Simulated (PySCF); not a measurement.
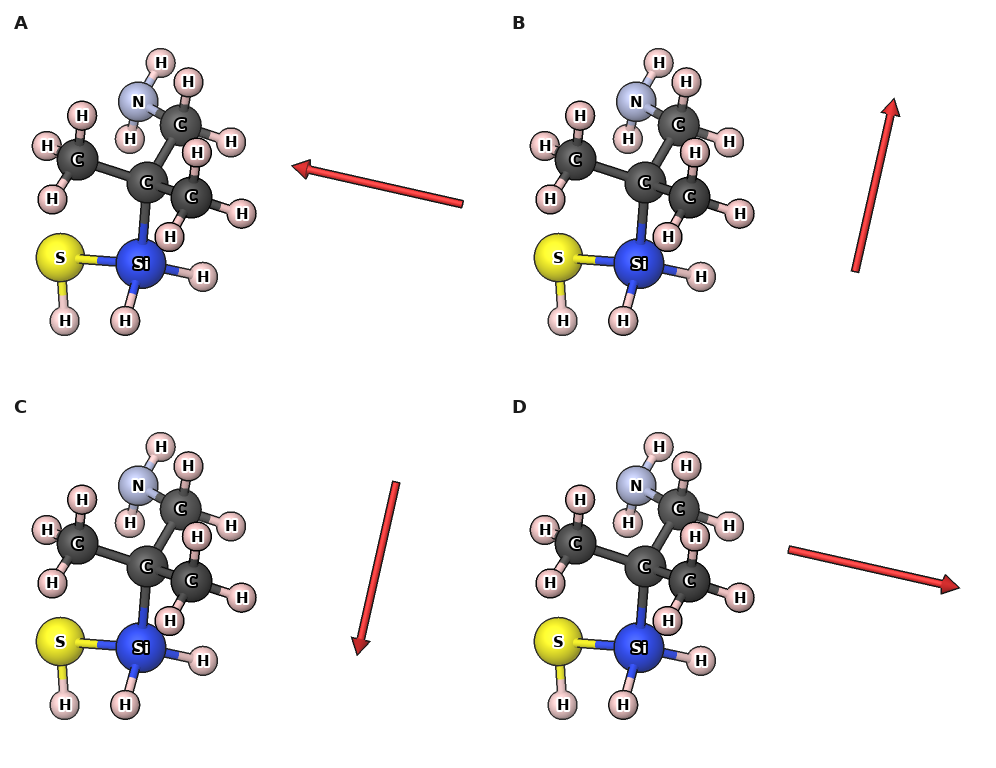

The same molecule four times, each with an arrow. The computed structure is the end point of a GFN2-xTB optimisation. No frequency run is at hand to confirm it as a minimum. Level of theory: PBE0/pcSseg-1, gas phase (PySCF 2.14.0).

Which arrow points along the dipole moment, from the negative to the positive end?

Answer. D. The dipole moment is 2.11 D.

The geometry is semi-empirical. Around Si such bond lengths and angles can be off by a tenth of an ångström or more and by several degrees, and values that hang on the shape move with them.

Time and hardware: the PBE0/pcSseg-1 NMR shielding run behind this (20 atoms in its input) needed 58 s on one thread of Arm Neoverse N1, with a peak memory of 0.9 GiB. The host was shared with other jobs.
